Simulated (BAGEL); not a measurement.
**SiNH2Cl (SMILES N[Si]Cl) at 4 levels**

Aim: a comparison of 4 runs (B3LYP/6-31G*, B3LYP/def2-TZVP, PBE0/def2-TZVP, RI-MP2/def2-TZVP) of SiNH2Cl. 

Program for the calculation: BAGEL 1.2.2.

### 1 The molecule

SiNH2Cl: 5 atoms, total charge 0, spin state singlet. SMILES: `N[Si]Cl`. The coordinates come from a PBE0-D4/def2-TZVP relaxation. This is one conformer, not always the lowest.

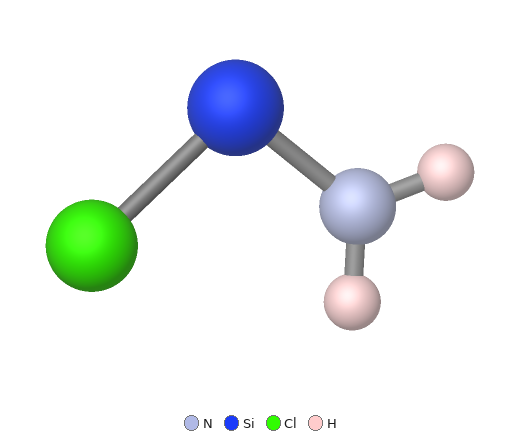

The structure, seen from a chosen angle (nitrogen light blue, silicon blue, chlorine green, hydrogen pink).

### 2 A single-point energy at B3LYP/6-31G(d) (density fitting with qzvpp-jkfit, spherical functions) (run 1)

The input, input.json:

```json
{ "bagel": [

{
  "title": "molecule",
  "basis": "6-31gs.json",
  "df_basis": "qzvpp-jkfit",
  "angstrom": true,
  "geometry": [
    { "atom": "N", "xyz": [   -0.148200,    0.583400,   -0.233900 ] },
    { "atom": "Si", "xyz": [   -0.116200,   -0.341800,    1.192600 ] },
    { "atom": "Cl", "xyz": [    0.649000,   -2.124500,    0.377300 ] },
    { "atom": "H", "xyz": [   -0.473300,    1.538600,   -0.227400 ] },
    { "atom": "H", "xyz": [    0.138600,    0.270600,   -1.150000 ] }
  ]
},
{ "title": "ks", "xc_func": "b3lyp" },
{ "title": "print", "file": "orbitals.molden", "orbitals": true }

]}
```

The basis set 6-31G* is read from a file made from the Basis Set Exchange's data (not shown).

The run is started by

```bash
$ BAGEL_NUM_THREADS=1 BAGEL input.json > input.out
```

Log:

```text
* using 1 threads per process

  ===============================================================
  ===============================================================

  *** Geometry ***

  { "atom" : "N", "xyz" : [     -0.280057,      1.102466,     -0.442007 ] },
  { "atom" : "Si", "xyz" : [     -0.219586,     -0.645908,      2.253687 ] },
  { "atom" : "Cl", "xyz" : [      1.226432,     -4.014723,      0.712994 ] },
  { "atom" : "H", "xyz" : [     -0.894407,      2.907533,     -0.429724 ] },
  { "atom" : "H", "xyz" : [      0.261916,      0.511360,     -2.173185 ] },

  Number of auxiliary basis functions:      369

  Since a DF basis is specified, we compute 2- and 3-index integrals:
    o Being stored without compression. Storage requirement is 0.009 GB

  Number of basis functions:       54
  Number of electrons      :       40

    * METHOD: MOLECULE                             0.09

  *** Kohn-Sham DFT ***

    * Removing 7976 points whose weight is below 1.00e-10
    * Grid points: 66554

  === Nuclear Repulsion ===
   131.3903187992

       - DIIS with orbital gradients will be used.

  === KS iteration (b3lyp / 6-31gs.json) ===
      0       -777.37700488          0.14100972           0.12
      1       -768.91491802          0.17162867           0.10
      2       -753.56179084          0.12770426           0.09
      3       -786.43102825          0.15008235           0.09
      4       -800.37110549          0.08215765           0.09
      5       -804.40062334          0.06298627           0.09
      6       -798.79559244          0.10579807           0.09
      7       -793.99031823          0.14001235           0.09
      8       -802.66176525          0.10088974           0.09
      9       -805.65873536          0.00939326           0.09
     10       -805.67229150          0.00685670           0.09
     11       -805.68961803          0.00056780           0.09
     12       -805.68969119          0.00016100           0.09
     13       -805.68969805          0.00003102           0.08
     14       -805.68969825          0.00001271           0.09
     15       -805.68969830          0.00000211           0.09
     16       -805.68969831          0.00000021           0.09
     17       -805.68969831          0.00000011           0.09
     18       -805.68969831          0.00000003           0.09
     19       -805.68969831          0.00000001           0.09
    * SCF iteration converged.

    * Permanent dipole moment:
           (    0.257886,    -1.088128,     0.562357) a.u.

    * METHOD: KS                                   1.95

    * METHOD: PRINT                                0.01

  ===============================================================
```

It took 2.2 s on 1 thread of Arm Neoverse V2, shared host; peak memory 0.21 GiB.

### 3 A single-point energy at B3LYP/def2-TZVP (density fitting with qzvpp-jkfit) (run 2)

The input, input.json:

```json
{ "bagel" : [

{
  "title" : "molecule",
  "basis" : "def2-tzvp.json",
  "df_basis" : "qzvpp-jkfit",
  "angstrom" : "true",
  "geometry" : [
    { "atom" : "N", "xyz" : [      -0.148200,       0.583400,      -0.233900 ] },
    { "atom" : "Si", "xyz" : [      -0.116200,      -0.341800,       1.192600 ] },
    { "atom" : "Cl", "xyz" : [       0.649000,      -2.124500,       0.377300 ] },
    { "atom" : "H", "xyz" : [      -0.473300,       1.538600,      -0.227400 ] },
    { "atom" : "H", "xyz" : [       0.138600,       0.270600,      -1.150000 ] }
  ]
},

{ "title" : "ks", "xc_func" : "b3lyp" },

{ "title" : "print", "file" : "orbitals.molden", "orbitals" : "true" }

]}
```

The basis set def2-TZVP is read from a file made from the Basis Set Exchange's data (not shown).

The run is started by

```bash
$ BAGEL_NUM_THREADS=1 BAGEL input.json > input.out
```

Log:

```text
* using 1 threads per process

  ===============================================================
  ===============================================================

  *** Geometry ***

  { "atom" : "N", "xyz" : [     -0.280057,      1.102466,     -0.442007 ] },
  { "atom" : "Si", "xyz" : [     -0.219586,     -0.645908,      2.253687 ] },
  { "atom" : "Cl", "xyz" : [      1.226432,     -4.014723,      0.712994 ] },
  { "atom" : "H", "xyz" : [     -0.894407,      2.907533,     -0.429724 ] },
  { "atom" : "H", "xyz" : [      0.261916,      0.511360,     -2.173185 ] },

  Number of auxiliary basis functions:      369

  Since a DF basis is specified, we compute 2- and 3-index integrals:
    o Being stored without compression. Storage requirement is 0.040 GB

  Number of basis functions:      117
  Number of electrons      :       40

    * METHOD: MOLECULE                             0.15

  *** Kohn-Sham DFT ***

    * Removing 7976 points whose weight is below 1.00e-10
    * Grid points: 66554

  === Nuclear Repulsion ===
   131.3903187992

       - DIIS with orbital gradients will be used.

  === KS iteration (b3lyp / def2-tzvp.json) ===
      0       -690.85362118          0.21395008           0.25
      1       -499.99336580          0.41952365           0.25
      2       -627.03019999          0.20857124           0.25
      3       -658.94081974          0.21415541           0.25
      4       -802.51893807          0.07620574           0.25
      5       -804.35980631          0.05010425           0.24
      6       -805.45734965          0.02651520           0.24
      7       -805.77872251          0.00486923           0.25
      8       -805.78790961          0.00150985           0.25
      9       -805.78872369          0.00056652           0.25
     10       -805.78899082          0.00008733           0.25
     11       -805.78899502          0.00003580           0.25
     12       -805.78899553          0.00000906           0.24
     13       -805.78899557          0.00000164           0.24
     14       -805.78899557          0.00000098           0.24
     15       -805.78899557          0.00000044           0.24
     16       -805.78899557          0.00000017           0.24
     17       -805.78899557          0.00000005           0.25
     18       -805.78899557          0.00000001           0.24
     19       -805.78899557          0.00000000           0.25
    * SCF iteration converged.

    * Permanent dipole moment:
           (    0.218837,    -0.920522,     0.472335) a.u.

    * METHOD: KS                                   5.22

    * METHOD: PRINT                                0.02

  ===============================================================
```

Run time: 5.7 s. Hardware: 1 thread of Arm Neoverse V2, shared host; peak memory 0.38 GiB.

Run 3 isn't shown in full; the table further down has it.

### 4 The energy at RI-MP2/def2-TZVP (density fitting with qzvpp-jkfit) (run 4)

The input, input.json:

```json
{ "bagel": [

{
  "title": "molecule",
  "basis": "def2-tzvp.json",
  "df_basis": "qzvpp-jkfit",
  "angstrom": true,
  "geometry": [
    { "atom": "N", "xyz": [   -0.148200,    0.583400,   -0.233900 ] },
    { "atom": "Si", "xyz": [   -0.116200,   -0.341800,    1.192600 ] },
    { "atom": "Cl", "xyz": [    0.649000,   -2.124500,    0.377300 ] },
    { "atom": "H", "xyz": [   -0.473300,    1.538600,   -0.227400 ] },
    { "atom": "H", "xyz": [    0.138600,    0.270600,   -1.150000 ] }
  ]
},
{
  "title": "hf",
  "charge": 0
},
{
  "title": "mp2",
  "charge": 0,
  "ncore": 11
}

]}
```

The basis set def2-TZVP is read from a file made from the Basis Set Exchange's data (not shown).

The run is started by

```bash
$ BAGEL_NUM_THREADS=1 BAGEL input.json > input.out
```

Log:

```text
* using 1 threads per process

  ===============================================================
  ===============================================================

  *** Geometry ***

  { "atom" : "N", "xyz" : [     -0.280057,      1.102466,     -0.442007 ] },
  { "atom" : "Si", "xyz" : [     -0.219586,     -0.645908,      2.253687 ] },
  { "atom" : "Cl", "xyz" : [      1.226432,     -4.014723,      0.712994 ] },
  { "atom" : "H", "xyz" : [     -0.894407,      2.907533,     -0.429724 ] },
  { "atom" : "H", "xyz" : [      0.261916,      0.511360,     -2.173185 ] },

  Number of auxiliary basis functions:      369

  Since a DF basis is specified, we compute 2- and 3-index integrals:
    o Being stored without compression. Storage requirement is 0.040 GB

  Number of basis functions:      117
  Number of electrons      :       40

    * METHOD: MOLECULE                             0.15

  *** RHF ***

  === Nuclear Repulsion ===
   131.3903187992

      * DIIS with orbital gradients will be used.

  === RHF iteration (def2-tzvp.json) ===
      0       -803.96861672          0.01898882           0.05
      1       -804.08357066          0.01284938           0.05
      2       -804.14899089          0.00134719           0.05
      3       -804.15082885          0.00040102           0.05
      4       -804.15100411          0.00011090           0.05
      5       -804.15102374          0.00003811           0.05
      6       -804.15102588          0.00001290           0.05
      7       -804.15102612          0.00000321           0.05
      8       -804.15102613          0.00000106           0.05
      9       -804.15102613          0.00000043           0.05
     10       -804.15102613          0.00000015           0.05
     11       -804.15102613          0.00000004           0.05
     12       -804.15102613          0.00000001           0.05
     13       -804.15102613          0.00000001           0.05
    * SCF iteration converged.

    * Permanent dipole moment:
           (    0.229672,    -0.948224,     0.465063) a.u.

    * METHOD: HF                                   0.84

  *** RHF ***

  === Nuclear Repulsion ===
   131.3903187992

      * DIIS with orbital gradients will be used.

  === RHF iteration (def2-tzvp.json) ===
      0       -804.15102613          0.00000000           0.05
    * SCF iteration converged.

    * Permanent dipole moment:
           (    0.229672,    -0.948223,     0.465063) a.u.

  === DF-MP2 calculation ===

    * freezing 11 orbitals
    * 3-index integral transformation done
    * assembly done

      MP2 correlation energy:   -0.4922412529      0.03

      MP2 total energy:       -804.6432673875

    * METHOD: MP2                                  0.14

  ===============================================================
```

Run time: 1.3 s. Hardware: 1 thread of Arm Neoverse V2, shared host; peak memory 0.12 GiB.

### 5 The series

| run | level | frozen core orbitals | energy (Eh) | dipole moment (D) | HOMO energy (eV) | LUMO energy (eV) | wall time |
| --- | --- | --- | --- | --- | --- | --- | --- |
| 1 | B3LYP/6-31G* (density fitting with qzvpp-jkfit, spherical functions) | – | -805.689698 | 3.18 | -6.87 | -1.58 | 2.2 s |
| 2 | B3LYP/def2-TZVP (density fitting with qzvpp-jkfit) | – | -805.788996 | 2.69 | -6.93 | -1.70 | 5.7 s |
| 3 | PBE0/def2-TZVP (density fitting with qzvpp-jkfit) | – | -805.413935 | 2.73 | -7.12 | -1.53 | 5.4 s |
| 4 | RI-MP2/def2-TZVP (density fitting with qzvpp-jkfit) | 11 | -804.643267 | – | – | – | 1.3 s |

### 6 Summary of results

| quantity | value |
| --- | --- |
| run 4: total energy | -804.64327 Eh |
| run 4: correlation energy (11 core orbitals frozen) | -492.2 mEh |

What this shows: Over runs 1, 2, 3 the dipole moment (its size) runs from 2.69 D (B3LYP/def2-TZVP) to 3.18 D (B3LYP/6-31G*). Over runs 1, 2, 3 the HOMO–LUMO gap runs from 5.23 eV (B3LYP/def2-TZVP) to 5.59 eV (PBE0/def2-TZVP). Totals of different functionals can't be ranked against each other. All runs together took 15 s, the longest 5.7 s.
